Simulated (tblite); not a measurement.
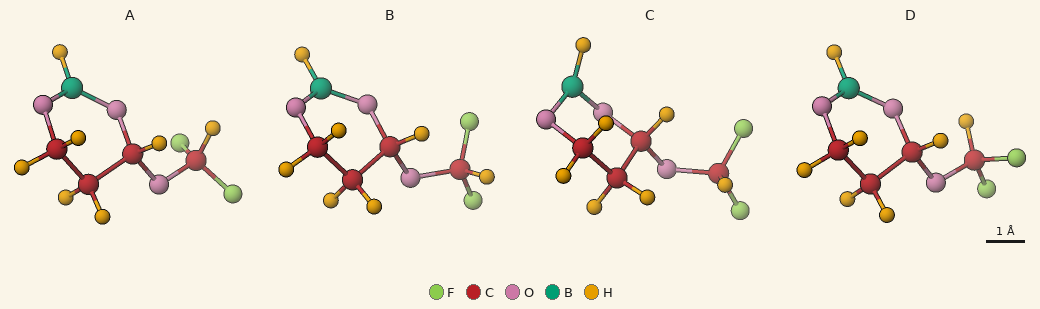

4 geometries from one relaxation of C4H7BF2O3, in shuffled order. The picture is a ball-and-stick view, seen at a tilt.

Level of theory: GFN2-xTB geometry optimisation, gas phase in tblite 0.8.0. 

Put them in the order of the run, from the start to the converged end.

C, B, A, D. They are steps 0, 67, 120, 185, at +2.231 eV, +0.207 eV, +0.057 eV relative to the last. The atom that moves furthest after the best rigid fit is an H atom (2.52 Å). By element the largest moves are H 2.52 Å, F 2.04 Å, O 1.01 Å, C 0.70 Å, B 0.43 Å. Near-neighbour distances that change, for instance: B–O 1.472 → 1.341 Å, B–O 1.467 → 1.364 Å, C–O 1.409 → 1.354 Å, C–F 1.385 → 1.336 Å. Bond angles that change, for instance: C–O–B 107.8° → 120.3°, C–O–B 108.6° → 120.1°, O–B–O 116.0° → 123.7°. Groups turn about C–O by about 90°, C–O by about 85°, B–O by about 75°. After 185 geometry steps the energy has fallen by 2.231 eV. The run took 2.1 s on 1 thread of Arm Neoverse N1, on a shared host.
